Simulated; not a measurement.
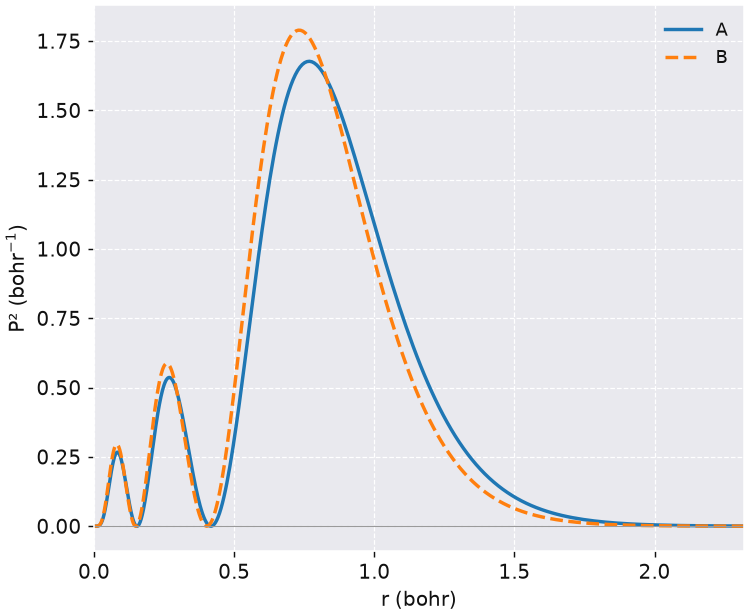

Two nuclei with the same 80 electrons, [Xe] 4f14 5d10 6s2, were computed: Am¹⁵⁺; Np¹³⁺. The calculation used the in-house radial solver at this level: scalar-relativistic Kohn-Sham, LB94 model potential, spin-polarised, spherical densities, finite nucleus.

The plot shows P² of the 5d up orbital in both runs (large components where relativistic).

Assign A and B.

A is Np¹³⁺ (⟨r⟩ = 0.828 bohr, eigenvalue −317.7 eV); B is Am¹⁵⁺ (⟨r⟩ = 0.783 bohr, eigenvalue −384.2 eV). The larger nuclear charge pulls the orbital in.

Cost: of two timed runs behind this, the shorter needed 21 s of wall time and the longer 27 s, on one thread (processor not recorded).
